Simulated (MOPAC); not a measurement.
# CH4F2O2Sn (SMILES C[O][Sn]([OH])([F])[F]) at PM6

What is the adiabatic ionisation energy of CH4F2O2Sn at PM6? 

The calculation is run with MOPAC 23.2.5.

3 further runs of the same task are left out: 1 that didn't finish, 2 set aside as unsound or not needed.

## 1. The structure to begin with

CH4F2O2Sn: 10 atoms, total charge 0, spin state singlet. SMILES: `C[O][Sn]([OH])([F])[F]`. All atoms were displaced at random from a relaxed shape. The run starts from this shape.

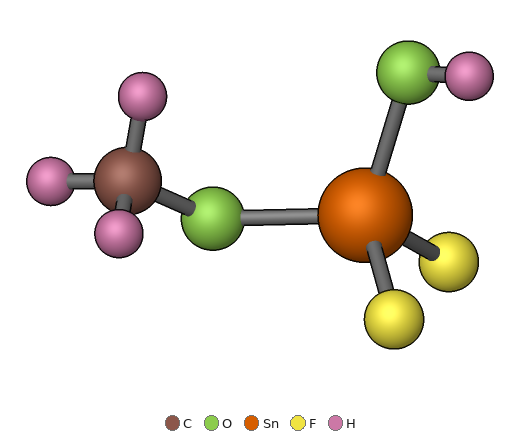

The structure, seen from a chosen angle (carbon brown, oxygen green, tin orange, fluorine yellow, hydrogen pink).

## 2. A structure relaxation at PM6

The input, ch4f2o2sn.mop:

```
PM6 GNORM=0.05 BONDS MULLIK DISP CYCLES=300 THREADS=1 AUX(PRECISION=6)
CH4F2O2Sn
C[O][Sn]([OH])([F])[F]
C     -0.228983    -1.749391     0.211090
O     -0.436284    -0.556984     0.959006
Sn    -0.131448     1.177233     0.183743
O      1.604476     1.310181    -0.616687
F     -1.423155     1.579942    -1.131536
F     -0.400211     2.446148     1.575772
H     -0.344500    -2.592612     0.889503
H     -0.944103    -1.845093    -0.607260
H      0.779723    -1.793304    -0.217542
H      1.634335     1.967763    -1.310473
```

Launch:

```bash
$ mopac ch4f2o2sn.mop
```

ch4f2o2sn.out:

```text
MOPAC v23.2.5
PM6 CALCULATION RESULTS
[...]
 *  GNORM      - EXIT WHEN GRADIENT NORM DROPS BELOW 0.050
[...]
           Empirical Formula: C H4 O2 Sn F2  =    10 atoms
      MOLECULAR POINT GROUP   :   C1
[...]
 CYCLE:     1 TIME:   0.000 TIME LEFT:  2.00D  GRAD.:    83.101 HEAT: -209.6548
[...]
 CYCLE:    53 TIME:   0.000 TIME LEFT:  2.00D  GRAD.:     0.045 HEAT: -215.1599
[...]
     SCF FIELD WAS ACHIEVED
[...]
                              SUM =       -215.15985 KCAL/MOL = FINAL HEAT OF FORMATION
          TOTAL ENERGY            =      -1777.81119 EV
          ELECTRONIC ENERGY       =      -4717.16901 EV
          CORE-CORE REPULSION     =       2939.35782 EV
          COSMO AREA              =        135.95 SQUARE ANGSTROMS
          COSMO VOLUME            =        126.10 CUBIC ANGSTROMS
          GRADIENT NORM           =          0.04546          =       0.01438 PER ATOM
          IONIZATION POTENTIAL    =         11.306651 EV
          HOMO LUMO ENERGIES (EV) =        -11.307 -1.668
          NO. OF FILLED LEVELS    =         19
          MOLECULAR WEIGHT        =        204.7282         POINT GROUP:  C1
[...]
                             CARTESIAN COORDINATES
   1    C       -0.216981957    -1.768979903     0.168590058
   2    O       -0.426858817    -0.603636464     0.957383844
   3   Sn       -0.149405581     1.161318160     0.194939959
   4    O        1.522828330     1.337516282    -0.638538719
   5    F       -1.514507726     1.512023395    -1.172304436
   6    F       -0.283823807     2.558373681     1.562240477
   7    H       -0.423156961    -2.593854954     0.869891066
   8    H       -0.927407485    -1.804551838    -0.665103171
   9    H        0.821513808    -1.824272797    -0.177059441
  10    H        1.987008130     2.084359618    -0.919019718
           Empirical Formula: C H4 O2 Sn F2  =    10 atoms
[...]
              NET ATOMIC CHARGES AND DIPOLE CONTRIBUTIONS
  ATOM NO.   TYPE          CHARGE      No. of ELECS.   s-Pop       p-Pop
    1          C          -0.136108        4.1361     1.09203     3.04407
    2          O          -0.706464        6.7065     1.82734     4.87912
    3         Sn           2.045086        1.9549     0.84742     1.10750
    4          O          -0.865176        6.8652     1.71348     5.15169
    5          F          -0.567581        7.5676     1.97831     5.58927
    6          F          -0.549147        7.5491     1.97802     5.57112
    7          H           0.158838        0.8412     0.84116
    8          H           0.127208        0.8728     0.87279
    9          H           0.127608        0.8724     0.87239
   10          H           0.365737        0.6343     0.63426
 DIPOLE           X         Y         Z       TOTAL
 POINT-CHG.     1.777    -2.354    -1.181     3.177
 HYBRID         0.107     0.627    -0.000     0.636
 SUM            1.884    -1.727    -1.181     2.815
[...]
 * JOB ENDED NORMALLY *
[...]
```

Wall time 0.24 s (1 thread of Arm Neoverse N1, shared host).

Steps, from the record of the run:

| step | energy from the first frame kept (eV) | largest force (eV/Å) |
| --- | --- | --- |
| 0 | 0.0000 | 2.1809 |
| 3 | -0.1850 | 0.6981 |
| 6 | -0.2130 | 0.3628 |
| 9 | -0.2249 | 0.1326 |
| 12 | -0.2278 | 0.0893 |
| 15 | -0.2296 | 0.0467 |
| 18 | -0.2315 | 0.0552 |
| 21 | -0.2339 | 0.0574 |
| 24 | -0.2353 | 0.0388 |
| 27 | -0.2360 | 0.0365 |
| 30 | -0.2373 | 0.0749 |
| 33 | -0.2379 | 0.0288 |
| 36 | -0.2385 | 0.0180 |
| 39 | -0.2387 | 0.0090 |
| 42 | -0.2387 | 0.0034 |
| 45 | -0.2387 | 0.0044 |
| 48 | -0.2387 | 0.0012 |
| 51 | -0.2387 | 0.0013 |
| 52 | -0.2387 | 0.0012 |

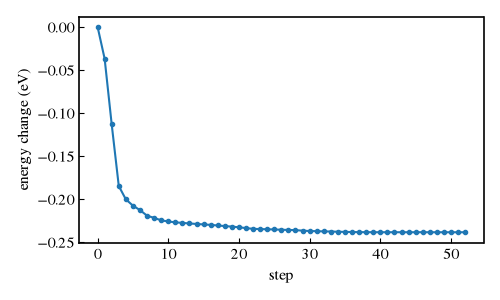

Energy along the run.

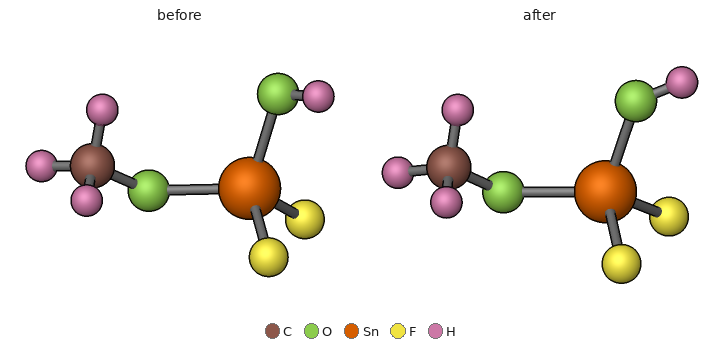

Before and after, at one scale.

After the run. Bond lengths: C1–O2 1.423 Å, O2–Sn3 1.943 Å, Sn3–O4 1.877 Å, Sn3–F5 1.964 Å, Sn3–F6 1.959 Å, C1–H7 1.102 Å, C1–H8 1.096 Å, C1–H9 1.096 Å, O4–H10 0.923 Å. Some angles: C1–O2–Sn3 120.4°, O2–Sn3–O4 112.8°, O2–Sn3–F5 109.6°, O2–Sn3–F6 111.4°, O4–Sn3–F5 107.1°, O4–Sn3–F6 107.7°, F5–Sn3–F6 108.1°, O2–C1–H7 103.5°, O2–C1–H8 110.7°, O2–C1–H9 110.9°.

## 3. The doublet cation: a geometry optimisation at PM6

The input, mol.mop:

```
CYCLES=300 UHF GNORM=0.05 DISP DOUBLET CHARGE=1 PM6 AUX(PRECISION=9) THREADS=1
CH4F2O2Sn charge 1

C     -0.216982 +1    -1.768980 +1     0.168590 +1
O     -0.426859 +1    -0.603636 +1     0.957384 +1
Sn    -0.149406 +1     1.161318 +1     0.194940 +1
O      1.522828 +1     1.337516 +1    -0.638539 +1
F     -1.514508 +1     1.512023 +1    -1.172304 +1
F     -0.283824 +1     2.558374 +1     1.562240 +1
H     -0.423157 +1    -2.593855 +1     0.869891 +1
H     -0.927407 +1    -1.804552 +1    -0.665103 +1
H      0.821514 +1    -1.824273 +1    -0.177059 +1
H      1.987008 +1     2.084360 +1    -0.919020 +1
```

Launch:

```bash
$ mopac mol.mop
```

mol.out, cut to the lines that bear on the results:

```text
MOPAC v23.2.5
PM6 CALCULATION RESULTS
[...]
 *  GNORM      - EXIT WHEN GRADIENT NORM DROPS BELOW 0.050
[...]
           Empirical Formula: C H4 O2 Sn F2  =    10 atoms
      MOLECULAR POINT GROUP   :   C1
[...]
 CYCLE:     1 TIME:   0.008 TIME LEFT:  2.00D  GRAD.:   168.061 HEAT:  30.81393
[...]
 CYCLE:   202 TIME:   0.008 TIME LEFT:  2.00D  GRAD.:     0.040 HEAT:  2.907983
[...]
     SCF FIELD WAS ACHIEVED
[...]
                              SUM =          2.90798 KCAL/MOL = FINAL HEAT OF FORMATION
          TOTAL ENERGY            =      -1768.35487 EV
          ELECTRONIC ENERGY       =      -4731.24939 EV
          CORE-CORE REPULSION     =       2962.89451 EV
          COSMO AREA              =        136.21 SQUARE ANGSTROMS
          COSMO VOLUME            =        127.73 CUBIC ANGSTROMS
          GRADIENT NORM           =          0.04032          =       0.01275 PER ATOM
          IONIZATION POTENTIAL    =         16.390865 EV
          ALPHA SOMO LUMO (EV)    =        -17.400 -6.703
          BETA  SOMO LUMO (EV)    =        -16.391 -7.709
          NO. OF ALPHA ELECTRONS  =         19
          NO. OF BETA  ELECTRONS  =         18
          MOLECULAR WEIGHT        =        204.7282         POINT GROUP:  Cs
[...]
                             CARTESIAN COORDINATES
[...]
              NET ATOMIC CHARGES AND DIPOLE CONTRIBUTIONS
  ATOM NO.   TYPE          CHARGE      No. of ELECS.   s-Pop       p-Pop
    1          C          -0.265553        4.2656     1.11492     3.15064
    2          O          -0.218913        6.2189     1.88548     4.33343
    3         Sn           2.112607        1.8874     0.82921     1.05818
    4          O          -0.849366        6.8494     1.56411     5.28525
    5          F          -0.475073        7.4751     1.97843     5.49665
    6          F          -0.474357        7.4744     1.97843     5.49592
    7          H           0.274547        0.7255     0.72545
    8          H           0.274429        0.7256     0.72557
    9          H           0.197858        0.8021     0.80214
   10          H           0.423821        0.5762     0.57618
 DIPOLE           X         Y         Z       TOTAL
 POINT-CHG.     0.597    -4.814     0.923     4.938
 HYBRID         0.762     0.401    -0.145     0.873
 SUM            1.360    -4.413     0.778     4.683
[...]
                    (S**2)  =    0.764700
[...]
 * JOB ENDED NORMALLY *
[...]
```

It took 1.4 s on 1 thread of Arm Neoverse N1, shared host.

Step by step:

| step | energy from the first frame kept (eV) | largest force (eV/Å) |
| --- | --- | --- |
| 0 | 0.0000 | 5.3455 |
| 9 | -0.9633 | 0.3371 |
| 18 | -1.0658 | 0.3050 |
| 27 | -1.1142 | 0.2138 |
| 36 | -1.1343 | 0.0808 |
| 45 | -1.1515 | 0.0454 |
| 54 | -1.1560 | 0.0264 |
| 63 | -1.1570 | 0.0392 |
| 72 | -1.1618 | 0.1735 |
| 81 | -1.1700 | 0.1327 |
| 90 | -1.1723 | 0.0293 |
| 99 | -1.1755 | 0.0421 |
| 108 | -1.1776 | 0.0157 |
| 117 | -1.1796 | 0.1147 |
| 126 | -1.1805 | 0.0178 |
| 135 | -1.1816 | 0.0452 |
| 144 | -1.1862 | 0.1131 |
| 153 | -1.1927 | 0.0815 |
| 162 | -1.2019 | 0.1299 |
| 171 | -1.2057 | 0.1391 |
| 180 | -1.2089 | 0.0646 |
| 189 | -1.2101 | 0.0091 |
| 198 | -1.2101 | 0.0064 |
| 201 | -1.2101 | 0.0010 |

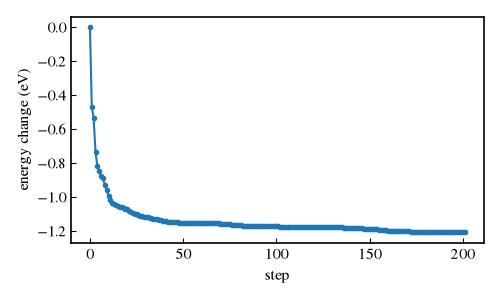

Energy along the run.

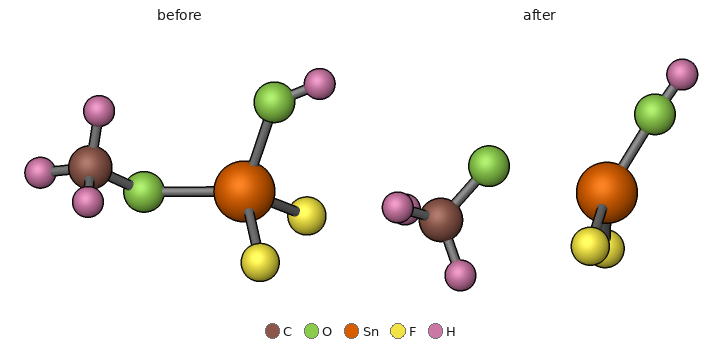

Before and after, at one scale.

After the run. Bond lengths: C1–O2 1.346 Å, O2–Sn3 2.262 Å, Sn3–O4 1.714 Å, Sn3–F5 1.940 Å, Sn3–F6 1.940 Å, C1–H7 1.141 Å, C1–H8 1.141 Å, C1–H9 1.098 Å, O4–H10 0.901 Å. Some angles: C1–O2–Sn3 119.1°, O2–Sn3–O4 108.9°, O2–Sn3–F5 91.6°, O2–Sn3–F6 91.7°, O4–Sn3–F5 119.6°, O4–Sn3–F6 119.6°, F5–Sn3–F6 115.6°, O2–C1–H7 107.1°, O2–C1–H8 107.1°, O2–C1–H9 118.7°.

## 4. What came out

At PM6:

| quantity | value |
| --- | --- |
| run 1, PM6: total energy at the end | -65.33336 Eh |
| run 1, PM6: dipole moment | 2.82 D |
| run 1, PM6: HOMO energy | -11.31 eV |
| run 1, PM6: LUMO energy | -1.67 eV |
| run 1, PM6: HOMO–LUMO gap | 9.64 eV |
| run 1, PM6: heat of formation | -215.2 kcal/mol |
| doublet cation: total energy at the end | -64.98584 Eh |
| doublet cation: HOMO energy (over α and β) | -16.39 eV |
| doublet cation: LUMO energy (over α and β) | -7.71 eV |
| doublet cation: heat of formation | 2.9 kcal/mol |
| doublet cation: ⟨S²⟩ | 0.765 |
| adiabatic ionisation energy (to the doublet cation, no zero-point term) | 9.456 eV |

The adiabatic ionisation energy (to the doublet cation, no zero-point term) is 9.46 eV (218 kcal/mol). The optimisation (run 1, PM6) took 52 steps and changed the energy by -0.239 eV. Mulliken charges (run 1, PM6) run from -0.93 on O4 to +2.14 on Sn3. The optimisation (doublet cation) took 201 steps and changed the energy by -1.210 eV.
